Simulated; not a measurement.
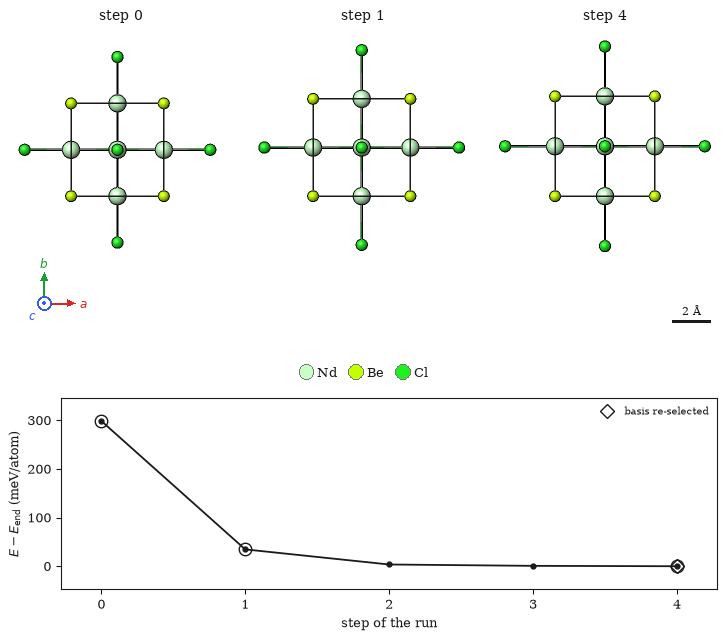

Frames of a relaxation of crystalline Nd3BeCl (a generated structure, set up in Pm-3m) (coarse preliminary run), marked on the history of the run. The picture is a ball-and-stick view of the cell of the calculation, seen along the c axis.

Computed with an electronic-structure code, DFT PBE, scalar-relativistic, plane waves, PAW; 4f electrons in the core of a trivalent norm-conserving potential. Set-up: plane-wave cutoff 660 eV; k-point mesh 4 × 4 × 4; occupations gaussian; smearing width 0.1 eV; no spin polarisation; cell and atoms relaxed; force threshold 0.04 eV/Å; at most 70 steps.

What happens along the run?

Answer. No atom moves by more than 0.005 Å relative to the cell. Cell: a = b = c 4.910 → 5.282 Å (+7.6 %). Volume +24.5 %. Among the contacts that change: Nd–Nd 3.472 → 3.735 Å, Cl–Nd 2.455 → 2.641 Å. The space group stays Pm-3m (No. 221). The energy falls by 299 meV per atom in 3 accepted moves (4 points after the start). All forces vanish by symmetry, so only the cell relaxes. The pressure goes from 19.79 to 0.23 GPa. The SCF was repeated once at an unchanged geometry on a basis and grid sized afresh for the cell, which shifted the energy by 0.8 meV per atom at most. From step 0 to 1: volume +15.3 %, energy −264 meV per atom. From step 1 to 4: volume +7.9 %, energy −34.6 meV per atom.

The PBE cell relaxation behind this (5 atoms in its input) took 46 s of wall time on one thread of Intel Xeon at 2.5 GHz (Skylake/Cascade Lake), with a peak memory of 0.45 GiB. Launch command: `dft run input.yaml --threads 1 --pin off --max-ram 2560MiB --backend cpu --events-out ev --progress --plain --runs-dir out`. The host was shared, so the time is rough. The program was a development build.
